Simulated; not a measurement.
# EuZn₅: geometry relaxation (part 1 of 2)

System: EuZn₅ (P6/mmm, 6 atoms in the cell).
Method: DFT PBEsol, scalar-relativistic, plane waves, PAW, spin-polarised.

The structure was built on a prototype by a generator; it need not be a known phase. Figures and captions count atoms from 1; the log counts them from 0 in places.

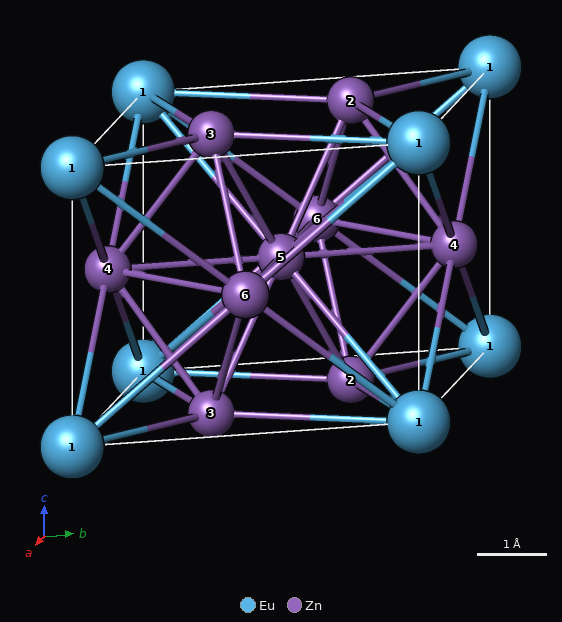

*The structure as given in the input (ball-and-stick view of the cell of the calculation, seen slightly off an axis; atoms are numbered from 1 in the order of the input). An atom can appear more than once, as a periodic image.*

Input file
```yaml
crystal:
  lattice:
    - [5.32508318, 2.8e-09, 0.0]
    - [-2.6625415924, 4.6116573098, 0.0]
    - [0.0, 0.0, 4.1556942475]
  atoms:
    - { symbol: Eu, position: [0.0, 0.0, 0.0], spin: 7.33 }
    - { symbol: Zn, position: [0.3333333333, 0.6666666667, 0.0] }
    - { symbol: Zn, position: [0.6666666667, 0.3333333333, 0.0] }
    - { symbol: Zn, position: [0.5, 0.0, 0.5] }
    - { symbol: Zn, position: [0.5, 0.5, 0.5] }
    - { symbol: Zn, position: [0.0, 0.5, 0.5] }
basis:
  ecutwfc: 420
kpoints:
  mp_grid: { grid: [9, 9, 8] }
hamiltonian:
  xc: pbesol
scf:
  occupations: { method: gaussian, width: 0.05 }
  lower_state_search: "off"
output:
  forces: true
  stress: true
  eigenvalues: true
  populations: true
  hubbard: { sites: [{ species: Eu, l: f }] }
magnetization:
  spin_polarized: true
relax:
  adjacent_minimum: "off"
  f_tol: 0.005
  max_steps: 80
  cell: { stress_tol: 0.05 }
```

Run as:
```bash
dft run input.yaml --threads 8 --pin off --max-ram 14336MiB --backend cpu --events-out ev --progress --plain --runs-dir out
```

Output
```
Eu: projections on atomic orbitals take those of the free atom [Kr 4d10] 4f7 5s2 5p6 5d0 6s2, of charge +0.00 (hamiltonian.pseudopotentials.projection_atoms); the dataset's partial waves leave at most 1.0e-3 of an orbital's norm unspanned inside its sphere
Engine: dft, x86_64-unknown-linux-gnu
Pseudopotentials: kind: paw
Pseudopotential: Eu, paw, valence charge 17, recommended cutoff 420 eV (normal), Eu.paw
Pseudopotential: Zn, paw, valence charge 12, recommended cutoff 420 eV (normal), Zn.paw
Functional definition: PBEsol
  exchange = pbesol_x
  correlation = pbesol_c
Crystal: 6 atoms, lattice volume = 102.053 Å³
Basis set: ecut = 420 eV, 1999 PW (Γ), exchange–correlation on 72×72×60 points (8 copies of the dense FFT grid, shifted against one another)
Bands: 51, of which v1, the nominal top of the filled ones, is band 39 counted from 1 (38 counted from 0)
Symmetry: 24 space group operations
Space group: P6/mmm (ITA 191), of the structure as read, at distance tolerance 4.7e-5 Å
Magnetic group: BNS 191.233 (UNI 1463), of the structure as read, at distance tolerance 4.7e-5 Å
k-points: 60 of 648
Non-local potential: Eu, projectors of the file, l = 0: 3, l = 1: 2, l = 2: 2, l = 3: 3
Non-local potential: Zn, projectors of the file, l = 0: 2, l = 1: 2, l = 2: 3, l = 3: 1
PAW form: soft (Blöchl's): semilocal exchange-correlation on the pseudo side does not see the compensation charge
PAW frozen core: Eu, regenerated for the run's functional, and the local potential with it (the file was generated under x = pbe(κ = 0.804, μ = 0.2195149727645171), c = pbe(β = 0.06672455060314922))
PAW frozen core: Zn, regenerated for the run's functional, and the local potential with it (the file was generated under x = pbe(κ = 0.804, μ = 0.2195149727645171), c = pbe(β = 0.06672455060314922))
PAW one-centre angular grid: Eu, 590 points (default); XC on 64 Gauss nodes
PAW one-centre angular grid: Zn, 590 points (default); XC on 64 Gauss nodes
Initial density: superposition of atomic densities (chi_scale 0.1, normalization cell)
Starting moments: Σ|m| = 7.33 μB on 1 of 6 sites
Initial wavefunctions: pseudopotential atomic-orbital guess
Functional: x = pbesol(κ = 0.804, μ = 0.12345679012345678), c = pbesol(β = 0.046)
SCF iter   1: F=—  HF=-25070.631972 eV  |F-HF|=—  |Δ(HF+E_count)|=         —  Δρ=2.00e-1 (↑2.00e-1 ↓1.47e-1)  dr2=1.13e1  dr2_m=2.67e1  M=7.740 μB ∫|m|=7.766 μB  β_m=1.00  ethr=3.10e-3  ⟨swp⟩=7.4  Hψ=26798  notcnv=0  defer=19
preconditioner: auto → Kerker (q_TF=auto, 2.603 Å⁻¹)  [metal: Δε(μ)=0.002 eV  Ē_g=9.035 eV  σ=0.050 eV  W_gap=0.02  n_scr=26 (ndim 8)  ℏωp=31.8 eV  f_vac=0.000  D(μ)=3.02/eV (n_scr^D=20)]
spin=Collinear: Kerker preconditioning applied to the charge; magnetization (m = ρ↑ − ρ↓) channel mixes plain (no charge-response kernel on spin).
SCF iter   2: F=—  HF=-25063.368967 eV  |F-HF|=—  |Δ(HF+E_count)|=    7.26e0  Δρ=3.17e-2 (↑3.17e-2 ↓2.26e-2)  dr2=1.95e0  dr2_m=4.64e-1  M=7.264 μB ∫|m|=7.328 μB  β_m=1.00  ethr=3.10e-3  ⟨swp⟩=3.2  Hψ=15963  notcnv=0  defer=418
SCF iter   3: F=—  HF=-25066.156257 eV  |F-HF|=—  |Δ(HF+E_count)|=    2.79e0  Δρ=9.22e-3 (↑9.06e-3 ↓9.22e-3)  dr2=5.73e-1  dr2_m=6.48e-3  M=7.091 μB ∫|m|=7.133 μB  β_m=0.30  ethr=2.53e-3  ⟨swp⟩=2.6  Hψ=10604  notcnv=0  defer=394
SCF iter   4: F=—  HF=-25068.097650 eV  |F-HF|=—  |Δ(HF+E_count)|=    1.94e0  Δρ=2.11e-2 (↑2.11e-2 ↓5.54e-3)  dr2=3.56e-1  dr2_m=1.31e-1  M=6.782 μB ∫|m|=6.858 μB  β_m=0.30  ethr=7.45e-4  ⟨swp⟩=3.6  Hψ=13350  notcnv=0  defer=388
SCF iter   5: F=—  HF=-25069.579328 eV  |F-HF|=—  |Δ(HF+E_count)|=    1.48e0  Δρ=1.99e-2 (↑1.99e-2 ↓5.86e-3)  dr2=5.47e-1  dr2_m=6.06e-2  M=7.120 μB ∫|m|=7.163 μB  β_m=1.00  ethr=4.63e-4  ⟨swp⟩=3.0  Hψ=11573  notcnv=0  defer=379
SCF iter   6: F=—  HF=-25070.212017 eV  |F-HF|=—  |Δ(HF+E_count)|=   6.33e-1  Δρ=1.06e-2 (↑1.06e-2 ↓4.12e-3)  dr2=1.66e-1  dr2_m=1.58e-2  M=7.036 μB ∫|m|=7.075 μB  β_m=1.00  ethr=4.63e-4  ⟨swp⟩=3.0  Hψ=12242  notcnv=0  defer=379
SCF iter   7: F=—  HF=-25070.616113 eV  |F-HF|=—  |Δ(HF+E_count)|=   4.04e-1  Δρ=6.59e-2 (↑6.59e-2 ↓3.96e-3)  dr2=4.53e0  dr2_m=1.04e0  M=6.269 μB ∫|m|=6.338 μB  β_m=0.30  ethr=2.15e-4  ⟨swp⟩=3.7  Hψ=13717  notcnv=0  defer=406
SCF iter   8: F=—  HF=-25070.518595 eV  |F-HF|=—  |Δ(HF+E_count)|=   9.75e-2  Δρ=1.71e-2 (↑1.71e-2 ↓5.73e-3)  dr2=1.35e-1  dr2_m=1.21e-1  M=7.004 μB ∫|m|=7.043 μB  β_m=1.00  ethr=2.15e-4  ⟨swp⟩=3.9  Hψ=14271  notcnv=0  defer=383
SCF iter   9: F=—  HF=-25070.527951 eV  |F-HF|=—  |Δ(HF+E_count)|=   9.36e-3  Δρ=2.77e-3 (↑2.77e-3 ↓9.78e-4)  dr2=9.77e-3  dr2_m=1.60e-3  M=6.933 μB ∫|m|=6.978 μB  β_m=1.00  ethr=1.75e-4  ⟨swp⟩=2.6  Hψ=8394  notcnv=0  defer=388
SCF iter  10: F=—  HF=-25070.574520 eV  |F-HF|=—  |Δ(HF+E_count)|=   4.66e-2  Δρ=6.09e-3 (↑6.09e-3 ↓6.48e-4)  dr2=4.26e-2  dr2_m=7.57e-3  M=6.974 μB ∫|m|=7.015 μB  β_m=1.00  ethr=1.27e-5  ⟨swp⟩=2.0  Hψ=10750  notcnv=0  defer=388
SCF iter  11: F=—  HF=-25070.593700 eV  |F-HF|=—  |Δ(HF+E_count)|=   1.92e-2  Δρ=1.57e-3 (↑1.57e-3 ↓7.27e-4)  dr2=4.20e-3  dr2_m=4.68e-4  M=6.930 μB ∫|m|=6.975 μB  β_m=1.00  ethr=1.27e-5  ⟨swp⟩=2.5  Hψ=9345  notcnv=0  defer=388
SCF iter  12: F=—  HF=-25070.602251 eV  |F-HF|=—  |Δ(HF+E_count)|=   8.55e-3  Δρ=6.41e-4 (↑6.41e-4 ↓3.04e-4)  dr2=8.04e-4  dr2_m=6.68e-5  M=6.917 μB ∫|m|=6.964 μB  β_m=0.30  ethr=5.45e-6  ⟨swp⟩=2.1  Hψ=8815  notcnv=0  defer=385
Mixer restart at iter 12: flushing history
spin-set hold released at iteration 12 (site moments contracting): the magnetisation degrees of freedom join the quasi-Newton model from the next iteration; the mixer history was flushed
SCF iter  13: F=—  HF=-25070.605362 eV  |F-HF|=—  |Δ(HF+E_count)|=   3.11e-3  Δρ=1.55e-3 (↑1.55e-3 ↓2.92e-4)  dr2=1.74e-3  dr2_m=7.55e-4  M=6.891 μB ∫|m|=6.943 μB  β_m=0.35  ethr=1.04e-6  ⟨swp⟩=2.1  Hψ=8953  notcnv=0  defer=385
SCF iter  14: F=—  HF=-25070.607572 eV  |F-HF|=—  |Δ(HF+E_count)|=   2.21e-3  Δρ=2.80e-3 (↑2.80e-3 ↓2.82e-4)  dr2=9.24e-3  dr2_m=1.63e-3  M=6.938 μB ∫|m|=6.983 μB  β_m=0.10  ethr=1.04e-6  ⟨swp⟩=2.1  Hψ=11118  notcnv=0  defer=385  recentre
SCF iter  15: F=—  HF=-25070.606964 eV  |F-HF|=—  |Δ(HF+E_count)|=   6.08e-4  Δρ=5.40e-4 (↑5.40e-4 ↓2.19e-4)  dr2=1.14e-4  dr2_m=1.30e-4  M=6.902 μB ∫|m|=6.952 μB  β_m=0.39  ethr=1.04e-6  ⟨swp⟩=2.1  Hψ=11700  notcnv=0  defer=388
SCF iter  16: F=—  HF=-25070.608381 eV  |F-HF|=—  |Δ(HF+E_count)|=   1.42e-3  Δρ=5.97e-4 (↑5.97e-4 ↓5.72e-5)  dr2=3.25e-4  dr2_m=9.41e-5  M=6.897 μB ∫|m|=6.948 μB  β_m=0.69  ethr=1.48e-7  ⟨swp⟩=2.0  Hψ=11030  notcnv=0  defer=388
SCF iter  17: F=—  HF=-25070.608365 eV  |F-HF|=—  |Δ(HF+E_count)|=   1.65e-5  Δρ=2.23e-5 (↑2.23e-5 ↓8.91e-6)  dr2=1.13e-6  dr2_m=6.22e-8  M=6.903 μB ∫|m|=6.953 μB  β_m=0.68  ethr=1.48e-7  ⟨swp⟩=2.0  Hψ=6214  notcnv=0  defer=388
SCF iter  18: F=—  HF=-25070.608365 eV  |F-HF|=—  |Δ(HF+E_count)|=   3.97e-7  Δρ=2.06e-5 (↑2.06e-5 ↓4.28e-6)  dr2=4.30e-7  dr2_m=1.08e-7  M=6.903 μB ∫|m|=6.953 μB  β_m=0.84  ethr=1.46e-9  ⟨swp⟩=2.0  Hψ=8309  notcnv=0  defer=388
SCF iter  19: F=—  HF=-25070.608365 eV  |F-HF|=—  |Δ(HF+E_count)|=   4.98e-8  Δρ=2.45e-5 (↑2.45e-5 ↓3.58e-6)  dr2=6.27e-7  dr2_m=1.42e-7  M=6.903 μB ∫|m|=6.954 μB  β_m=0.71  ethr=5.59e-10  ⟨swp⟩=2.7  Hψ=9831  notcnv=0  defer=388
SCF iter  20: F=-25070.608365 eV  HF=-25070.608365 eV  |F-HF|=1.01e-7  |Δ(HF+E_count)|=   3.88e-8  Δρ=7.57e-6 (↑7.57e-6 ↓1.81e-6)  dr2=9.10e-8  dr2_m=1.16e-8  M=6.903 μB ∫|m|=6.953 μB  ethr=1.30e-10  ⟨swp⟩=10.9  Hψ=32494  notcnv=0
SCF 1 converged in 20 iterations: F = -25070.608365 eV  dr2 = 9.10e-8
  greatest PAW one-centre occupation: 1.000 electrons in one spin orbital (limit 2), on the Eu atom at site 0 (counted from 0), in its partial waves of l = 0
relax step   1: F+E_penalty+E_count = -25070.60836451 eV  Δ(F+E_penalty+E_count) = +0.000e0 eV  max|allowed force component| = 3.701e-17 eV/Å  Δτ_max = 0.0000 Å  P = +0.016 GPa  Ω = 102.053 Å³  (20 SCF iters, dr2 threshold 1.00e-7 eV, accepted)
Crystal: 6 atoms, lattice volume = 101.935 Å³
Initial density: handed on by an earlier stage of this run
Starting moments: Σ|m| = 7.33 μB on 1 of 6 sites; this step starts from the density that it was given
Initial wavefunctions: those handed on with the density
iter 1 solved again at ethr=2.51e-7 eV; its pass at ethr=3.10e-3 eV (dr2=1.94e-4 eV) is discarded
SCF iter   1: F=—  HF=-25070.609584 eV  |F-HF|=—  |Δ(HF+E_count)|=         —  Δρ=6.19e-4 (↑6.19e-4 ↓5.20e-4)  dr2=2.06e-4  dr2_m=2.83e-4  M=6.906 μB ∫|m|=6.957 μB  β_m=0.30  ethr=2.51e-7  ⟨swp⟩=3.2  Hψ=29464  notcnv=0
preconditioner: auto → Kerker (q_TF=auto, 2.604 Å⁻¹)  [metal: Δε(μ)=0.019 eV  Ē_g=10.935 eV  σ=0.050 eV  W_gap=0.21  n_scr=26 (ndim 8)  ℏωp=31.9 eV  f_vac=0.000  D(μ)=3.76/eV (n_scr^D=26)]
spin=Collinear: Kerker preconditioning applied to the charge; magnetization (m = ρ↑ − ρ↓) channel mixes plain (no charge-response kernel on spin).
SCF iter   2: F=—  HF=-25070.609660 eV  |F-HF|=—  |Δ(HF+E_count)|=   7.53e-5  Δρ=5.90e-4 (↑5.90e-4 ↓3.77e-4)  dr2=2.22e-4  dr2_m=1.62e-4  M=6.897 μB ∫|m|=6.950 μB  β_m=0.31  ethr=2.51e-7  ⟨swp⟩=2.0  Hψ=8579  notcnv=0
SCF iter   3: F=—  HF=-25070.609695 eV  |F-HF|=—  |Δ(HF+E_count)|=   3.53e-5  Δρ=6.70e-4 (↑6.70e-4 ↓3.00e-4)  dr2=4.42e-4  dr2_m=1.78e-4  M=6.909 μB ∫|m|=6.960 μB  β_m=0.09  ethr=2.51e-7  ⟨swp⟩=2.0  Hψ=10359  notcnv=0
SCF iter   4: F=—  HF=-25070.609695 eV  |F-HF|=—  |Δ(HF+E_count)|=   9.51e-8  Δρ=2.14e-4 (↑2.11e-4 ↓2.14e-4)  dr2=2.36e-5  dr2_m=4.00e-5  M=6.902 μB ∫|m|=6.954 μB  β_m=0.24  ethr=2.51e-7  ⟨swp⟩=1.5  Hψ=6502  notcnv=0
SCF iter   5: F=—  HF=-25070.609718 eV  |F-HF|=—  |Δ(HF+E_count)|=   2.28e-5  Δρ=6.51e-5 (↑6.51e-5 ↓2.28e-5)  dr2=5.26e-6  dr2_m=9.50e-7  M=6.901 μB ∫|m|=6.953 μB  β_m=0.63  ethr=3.07e-8  ⟨swp⟩=2.0  Hψ=10744  notcnv=0
SCF iter   6: F=—  HF=-25070.609718 eV  |F-HF|=—  |Δ(HF+E_count)|=   2.49e-7  Δρ=2.60e-5 (↑2.60e-5 ↓1.62e-5)  dr2=1.16e-6  dr2_m=1.24e-7  M=6.901 μB ∫|m|=6.953 μB  β_m=0.68  ethr=6.83e-9  ⟨swp⟩=2.0  Hψ=7108  notcnv=0
SCF iter   7: F=-25070.609717 eV  HF=-25070.609717 eV  |F-HF|=5.27e-7  |Δ(HF+E_count)|=   2.12e-7  Δρ=2.36e-5 (↑2.36e-5 ↓3.95e-6)  dr2=5.81e-7  dr2_m=1.36e-7  M=6.901 μB ∫|m|=6.954 μB  ethr=7.79e-10  ⟨swp⟩=5.9  Hψ=25505  notcnv=0
SCF 2 converged in 7 iterations: F = -25070.609717 eV  dr2 = 5.81e-7
relax step   2: F+E_penalty+E_count = -25070.60971691 eV  Δ(F+E_penalty+E_count) = -1.352e-3 eV  max|allowed force component| = 2.352e-17 eV/Å  Δτ_max = 0.0000 Å  P = +0.066 GPa  Ω = 101.935 Å³  energy of the carried Pulay correction = +5.114e-5 eV  (7 SCF iters, dr2 threshold 6.00e-7 eV, accepted)
Crystal: 6 atoms, lattice volume = 102.056 Å³
iter 1 solved again at ethr=1.19e-7 eV; its pass at ethr=3.10e-3 eV (dr2=9.17e-5 eV) is discarded
SCF iter   1: F=—  HF=-25070.609845 eV  |F-HF|=—  |Δ(HF+E_count)|=         —  Δρ=4.33e-4 (↑4.33e-4 ↓4.22e-4)  dr2=6.65e-5  dr2_m=1.51e-4  M=6.904 μB ∫|m|=6.956 μB  β_m=0.30  ethr=1.19e-7  ⟨swp⟩=3.1  Hψ=30945  notcnv=0
preconditioner: auto → Kerker (q_TF=auto, 2.603 Å⁻¹)  [metal: Δε(μ)=0.009 eV  Ē_g=10.934 eV  σ=0.050 eV  W_gap=0.10  n_scr=26 (ndim 8)  ℏωp=31.8 eV  f_vac=0.000  D(μ)=3.60/eV (n_scr^D=26)]
spin=Collinear: Kerker preconditioning applied to the charge; magnetization (m = ρ↑ − ρ↓) channel mixes plain (no charge-response kernel on spin).
SCF iter   2: F=—  HF=-25070.609889 eV  |F-HF|=—  |Δ(HF+E_count)|=   4.45e-5  Δρ=4.50e-4 (↑4.50e-4 ↓3.01e-4)  dr2=7.90e-5  dr2_m=1.17e-4  M=6.900 μB ∫|m|=6.952 μB  β_m=0.37  ethr=8.64e-8  ⟨swp⟩=2.5  Hψ=10516  notcnv=0
SCF iter   3: F=—  HF=-25070.609941 eV  |F-HF|=—  |Δ(HF+E_count)|=   5.21e-5  Δρ=6.51e-4 (↑6.51e-4 ↓2.04e-4)  dr2=4.79e-4  dr2_m=1.13e-4  M=6.910 μB ∫|m|=6.961 μB  β_m=0.11  ethr=8.64e-8  ⟨swp⟩=2.0  Hψ=8913  notcnv=0  recentre
SCF iter   4: F=—  HF=-25070.609913 eV  |F-HF|=—  |Δ(HF+E_count)|=   2.84e-5  Δρ=2.00e-4 (↑2.00e-4 ↓1.98e-4)  dr2=6.89e-6  dr2_m=3.53e-5  M=6.903 μB ∫|m|=6.954 μB  β_m=0.25  ethr=8.64e-8  ⟨swp⟩=1.9  Hψ=7775  notcnv=0
SCF iter   5: F=—  HF=-25070.609935 eV  |F-HF|=—  |Δ(HF+E_count)|=   2.16e-5  Δρ=2.26e-5 (↑2.26e-5 ↓1.26e-5)  dr2=8.17e-7  dr2_m=1.25e-7  M=6.903 μB ∫|m|=6.955 μB  β_m=0.62  ethr=8.94e-9  ⟨swp⟩=2.0  Hψ=10740  notcnv=0
SCF iter   6: F=—  HF=-25070.609935 eV  |F-HF|=—  |Δ(HF+E_count)|=   1.64e-7  Δρ=1.11e-5 (↑1.11e-5 ↓9.37e-6)  dr2=4.31e-7  dr2_m=1.24e-8  M=6.903 μB ∫|m|=6.955 μB  β_m=0.81  ethr=1.06e-9  ⟨swp⟩=2.8  Hψ=10599  notcnv=0
SCF iter   7: F=-25070.609935 eV  HF=-25070.609935 eV  |F-HF|=1.52e-8  |Δ(HF+E_count)|=   5.49e-9  Δρ=3.52e-6 (↑3.52e-6 ↓1.93e-6)  dr2=3.08e-8  dr2_m=1.99e-9  M=6.903 μB ∫|m|=6.955 μB  ethr=3.16e-10  ⟨swp⟩=5.3  Hψ=24143  notcnv=0
SCF 3 converged in 7 iterations: F = -25070.609935 eV  dr2 = 3.08e-8
relax step   3: F+E_penalty+E_count = -25070.60993472 eV  Δ(F+E_penalty+E_count) = -2.178e-4 eV  max|allowed force component| = 2.197e-17 eV/Å  Δτ_max = 0.0000 Å  P = -0.053 GPa  Ω = 102.056 Å³  energy of the carried Pulay correction = -2.399e-5 eV  (7 SCF iters, dr2 threshold 2.44e-7 eV, accepted)
Crystal: 6 atoms, lattice volume = 101.970 Å³
iter 1 solved again at ethr=2.18e-8 eV; its pass at ethr=3.10e-3 eV (dr2=1.68e-5 eV) is discarded
SCF iter   1: F=—  HF=-25070.609995 eV  |F-HF|=—  |Δ(HF+E_count)|=         —  Δρ=1.11e-4 (↑1.11e-4 ↓1.06e-4)  dr2=1.46e-5  dr2_m=7.62e-6  M=6.904 μB ∫|m|=6.955 μB  β_m=0.30  ethr=2.18e-8  ⟨swp⟩=2.0  Hψ=25953  notcnv=0
preconditioner: auto → Kerker (q_TF=auto, 2.604 Å⁻¹)  [metal: Δε(μ)=0.008 eV  Ē_g=10.935 eV  σ=0.050 eV  W_gap=0.09  n_scr=26 (ndim 8)  ℏωp=31.8 eV  f_vac=0.000  D(μ)=3.63/eV (n_scr^D=26)]
spin=Collinear: Kerker preconditioning applied to the charge; magnetization (m = ρ↑ − ρ↓) channel mixes plain (no charge-response kernel on spin).
SCF iter   2: F=—  HF=-25070.609995 eV  |F-HF|=—  |Δ(HF+E_count)|=   6.01e-7  Δρ=6.92e-5 (↑5.16e-5 ↓6.92e-5)  dr2=4.52e-6  dr2_m=2.33e-6  M=6.903 μB ∫|m|=6.955 μB  β_m=0.42  ethr=1.89e-8  ⟨swp⟩=2.2  Hψ=9518  notcnv=0
SCF iter   3: F=—  HF=-25070.609996 eV  |F-HF|=—  |Δ(HF+E_count)|=   1.72e-6  Δρ=1.59e-4 (↑1.59e-4 ↓4.08e-5)  dr2=2.23e-5  dr2_m=8.54e-6  M=6.904 μB ∫|m|=6.956 μB  β_m=0.33  ethr=5.87e-9  ⟨swp⟩=1.5  Hψ=8642  notcnv=0  recentre
SCF iter   4: F=—  HF=-25070.609995 eV  |F-HF|=—  |Δ(HF+E_count)|=   9.69e-7  Δρ=2.20e-5 (↑1.97e-5 ↓2.20e-5)  dr2=8.51e-7  dr2_m=1.86e-7  M=6.903 μB ∫|m|=6.954 μB  β_m=0.36  ethr=5.87e-9  ⟨swp⟩=2.0  Hψ=6814  notcnv=0
SCF iter   5: F=—  HF=-25070.609996 eV  |F-HF|=—  |Δ(HF+E_count)|=   6.75e-8  Δρ=7.95e-6 (↑7.95e-6 ↓5.74e-6)  dr2=1.05e-7  dr2_m=1.30e-8  M=6.903 μB ∫|m|=6.954 μB  β_m=0.68  ethr=1.10e-9  ⟨swp⟩=2.4  Hψ=10727  notcnv=0
SCF iter   6: F=—  HF=-25070.609996 eV  |F-HF|=—  |Δ(HF+E_count)|=   4.67e-8  Δρ=7.55e-6 (↑7.55e-6 ↓1.40e-6)  dr2=5.56e-8  dr2_m=1.56e-8  M=6.903 μB ∫|m|=6.954 μB  β_m=0.81  ethr=1.37e-10  ⟨swp⟩=2.0  Hψ=10336  notcnv=0
SCF iter   7: F=—  HF=-25070.609996 eV  |F-HF|=—  |Δ(HF+E_count)|=  9.42e-10  Δρ=5.43e-6 (↑5.43e-6 ↓7.87e-7)  dr2=3.45e-8  dr2_m=6.84e-9  M=6.903 μB ∫|m|=6.954 μB  β_m=0.73  ethr=7.22e-11  ⟨swp⟩=1.0  Hψ=6124  notcnv=0
SCF iter   8: F=-25070.609996 eV  HF=-25070.609996 eV  |F-HF|=5.74e-9  |Δ(HF+E_count)|=   1.63e-9  Δρ=1.83e-6 (↑1.83e-6 ↓5.66e-7)  dr2=5.15e-9  dr2_m=6.60e-10  M=6.902 μB ∫|m|=6.954 μB  ethr=2.18e-11  ⟨swp⟩=3.0  Hψ=22766  notcnv=0
SCF 4 converged in 8 iterations: F = -25070.609996 eV  dr2 = 5.15e-9
relax step   4: F+E_penalty+E_count = -25070.60999559 eV  Δ(F+E_penalty+E_count) = -6.087e-5 eV  max|allowed force component| = 2.467e-17 eV/Å  Δτ_max = 0.0000 Å  P = +0.013 GPa  Ω = 101.970 Å³  energy of the carried Pulay correction = +2.308e-5 eV  (8 SCF iters, dr2 threshold 1.68e-8 eV, accepted)
Initial wavefunctions: pseudopotential atomic-orbital guess (no wavefunctions were taken with the density)
iter 1 solved again at ethr=9.15e-7 eV; its pass at ethr=3.10e-3 eV (dr2=7.04e-4 eV) is discarded
```

The PBEsol cell relaxation behind this (6 atoms in its input) took 32 s on 8 threads of Intel Xeon Platinum 8259CL (Skylake/Cascade Lake), with a peak memory of 0.99 GiB. The host was shared with other jobs. The program was a development build.
